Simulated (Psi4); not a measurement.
**TlBr (SMILES [Br][Tl]): OMP2/def2-TZVPPD (core potential, density fitting for correlation)**

Aim: the energy change on altering one bond length of TlBr at OMP2/def2-TZVPPD (core potential, density fitting for correlation), from 2 runs. 

The calculation is run with Psi4 1.11.

1 further run of the same task is left out (set aside as unsound or not needed).

## Step 1: The system as given

TlBr: 2 atoms, total charge 0, spin state singlet. SMILES: `[Br][Tl]`. Geometry: the measured bond length.

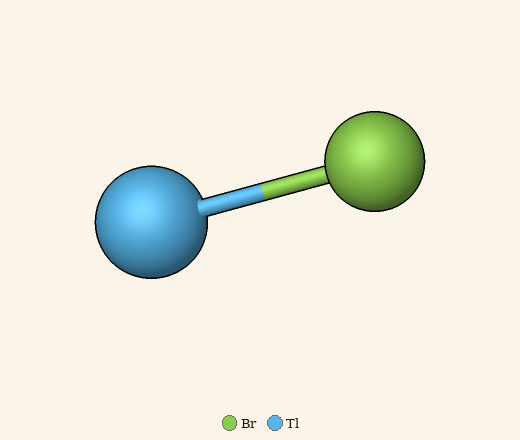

The structure, seen from a chosen angle (bromine green, thallium blue).

## Step 2: The energy at OMP2/def2-TZVPPD (core potential, density fitting for correlation)

brtl.inp

```
memory 1600 MB

molecule {
  0 1
  Br
  Tl 1 2.618191
  units angstrom
  symmetry c1
  no_reorient
  no_com
}

set globals {
  basis           def2-TZVPPD
  puream          true
  e_convergence   1e-09
  d_convergence   1e-08
  scf_type        pk
  num_frozen_docc 13
}

energy("omp2")
```

Command:

```sh
$ psi4 -n 1 brtl.inp brtl.out
```

brtl.out:

```text
[...]
    !!!  WARNING: ECP capability is in beta. Please check occupations closely.  !!!
[...]
  Running in c1 symmetry.
[...]
  Nuclear repulsion =  148.554956396401195
[...]
  Multiplicity = 1
[...]
  Nalpha       = 28
  Nbeta        = 28
[...]
    Number of basis functions: 113
[...]
   @RHF iter   1: -2743.71686142953149   -2.53369e+00   1.14467e-02 ADIIS/DIIS
[...]
   @RHF iter  11: -2744.02081468773395   -1.45519e-11   8.02098e-09 DIIS
[...]
    Orbital Energies [Eh]
    ---------------------
    Doubly Occupied:
       1A   -489.962433     2A    -65.104955     3A    -58.459475
       4A    -58.459194     5A    -58.459194     6A     -9.777635
       7A     -7.386493     8A     -7.384715     9A     -7.384715
      10A     -5.672768    11A     -3.499795    12A     -3.499795
      13A     -3.494391    14A     -3.127604    15A     -3.126755
      16A     -3.126755    17A     -3.124753    18A     -3.124753
      19A     -0.954908    20A     -0.875681    21A     -0.875681
      22A     -0.870196    23A     -0.870196    24A     -0.859484
      25A     -0.508501    26A     -0.378939    27A     -0.378939
      28A     -0.344742
[...]
  @RHF Final Energy: -2744.02081468773395
   => Energetics <=
    Nuclear Repulsion Energy =            148.5549563964011952
    One-Electron Energy =               -4182.9646600797686915
    Two-Electron Energy =                1290.3888889956331241
    Total Energy =                      -2744.0208146877339459
[...]
 Multipole Moments:
 ------------------------------------------------------------------------------------
     Multipole            Electronic (a.u.)      Nuclear  (a.u.)        Total (a.u.)
 ------------------------------------------------------------------------------------
 L = 1.  Multiply by 2.5417464519 to convert [e a0] to [Debye]
 Dipole X            :         -0.0000001            0.0000000           -0.0000001
 Dipole Y            :          0.0000000            0.0000000            0.0000000
 Dipole Z            :         98.0023543          -96.1467642            1.8555901
 Magnitude           :                                                    1.8555901
[...]
	Warning: cc_lambda option is changed to TRUE
	For this residual convergence, default PCG convergence is:     1.00e-07
[...]
	DF-MP2 Total Energy (a.u.)         : -2744.65860219649994
[...]
	DF-MP2 Total Energy (a.u.)         : -2744.66951082192463
[...]
	DF-OMP2 Total Energy (a.u.)        : -2744.66951082191235
[...]
```

It took 1.9 min on 1 thread of Intel Xeon Platinum 8259CL at 2.50GHz (Skylake/Cascade Lake), shared host; peak memory 0.55 GiB.

## Step 3: The distorted shape

job.dat

```
memory 1.6 GB

molecule mol {
  0 1
  Br
  Tl 1 3.9273
  units angstrom
  symmetry c1
  no_reorient
  no_com
}

set {
  basis def2-TZVPPD
  reference rhf
  puream true
  e_convergence 1e-09
  d_convergence 1e-08
  scf_type pk
  num_frozen_docc 13
}

e_tot, wfn = energy('omp2', return_wfn=True)
```

Command:

```sh
$ psi4 job.dat job.out -n 1
```

job.out:

```text
[...]
    !!!  WARNING: ECP capability is in beta. Please check occupations closely.  !!!
[...]
  Running in c1 symmetry.
[...]
  Nuclear repulsion =   99.036297161523194
[...]
  Multiplicity = 1
[...]
  Nalpha       = 28
  Nbeta        = 28
[...]
    Number of basis functions: 113
[...]
   @RHF iter   1: -2743.64218628320896   -2.65959e+00   1.15659e-02 DIIS/ADIIS
[...]
   @RHF iter  12: -2743.96696468043137   -1.50067e-11   2.61870e-09 DIIS
[...]
    Orbital Energies [Eh]
    ---------------------
    Doubly Occupied:
       1A   -489.878834     2A    -65.020771     3A    -58.375415
       4A    -58.375095     5A    -58.375095     6A     -9.692752
       7A     -7.301403     8A     -7.299977     9A     -7.299977
      10A     -5.752184    11A     -3.578016    12A     -3.578016
      13A     -3.575698    14A     -3.042563    15A     -3.041942
      16A     -3.041942    17A     -3.040102    18A     -3.040102
      19A     -0.952163    20A     -0.952163    21A     -0.949269
      22A     -0.949269    23A     -0.948367    24A     -0.841757
      25A     -0.534881    26A     -0.294611    27A     -0.292882
      28A     -0.292882
[...]
  @RHF Final Energy: -2743.96696468043137
   => Energetics <=
    Nuclear Repulsion Energy =             99.0362971615231942
    One-Electron Energy =               -4085.3702691303583379
    Two-Electron Energy =                1242.3670072884042384
    Total Energy =                      -2743.9669646804309195
[...]
 Multipole Moments:
 ------------------------------------------------------------------------------------
     Multipole            Electronic (a.u.)      Nuclear  (a.u.)        Total (a.u.)
 ------------------------------------------------------------------------------------
 L = 1.  Multiply by 2.5417464519 to convert [e a0] to [Debye]
 Dipole X            :         -0.0000000            0.0000000           -0.0000000
 Dipole Y            :          0.0000000            0.0000000            0.0000000
 Dipole Z            :        149.9195083         -144.2206420            5.6988662
 Magnitude           :                                                    5.6988662
[...]
	Warning: cc_lambda option is changed to TRUE
	For this residual convergence, default PCG convergence is:     1.00e-07
[...]
	DF-MP2 Total Energy (a.u.)         : -2744.59389597284371
[...]
	DF-MP2 Total Energy (a.u.)         : -2744.60301030154142
[...]
	DF-OMP2 Total Energy (a.u.)        : -2744.60301030154187
[...]
```

It took 88 s on 1 thread of Intel Xeon Platinum 8259CL at 2.50GHz (Skylake/Cascade Lake), shared host; peak memory 0.55 GiB.

## Step 4: Summary of results

At OMP2/def2-TZVPPD (core potential, density fitting for correlation), 13 core orbitals frozen:

| quantity | value |
| --- | --- |
| first shape: total energy | -2744.66951 Eh |
| first shape: HOMO energy (Hartree–Fock orbitals) | -9.38 eV |
| first shape: LUMO energy (Hartree–Fock orbitals) | 0.36 eV |
| first shape: HOMO–LUMO gap (Hartree–Fock orbitals) | 9.74 eV |
| first shape: correlation energy (13 core orbitals frozen) | -648.7 mEh |
| distorted shape: total energy | -2744.60301 Eh |
| distorted shape: HOMO energy (Hartree–Fock orbitals) | -7.97 eV |
| distorted shape: LUMO energy (Hartree–Fock orbitals) | -1.04 eV |
| distorted shape: HOMO–LUMO gap (Hartree–Fock orbitals) | 6.93 eV |
| distorted shape: correlation energy (13 core orbitals frozen) | -636.0 mEh |
| energy change with the Br1–Tl2 bond stretched from 2.618 to 3.927 Å | 1.810 eV |

One bond (distorted shape) is far stretched, which a spin-restricted single reference describes badly; perturbation theory on it can break down and give far too much correlation. With the Br1–Tl2 bond stretched from 2.618 to 3.927 Å the energy rises by 1.81 eV (42 kcal/mol). The first shape isn't relaxed at this level, so the change isn't measured from a minimum. A restricted reference can't describe the breaking bond well at this length.
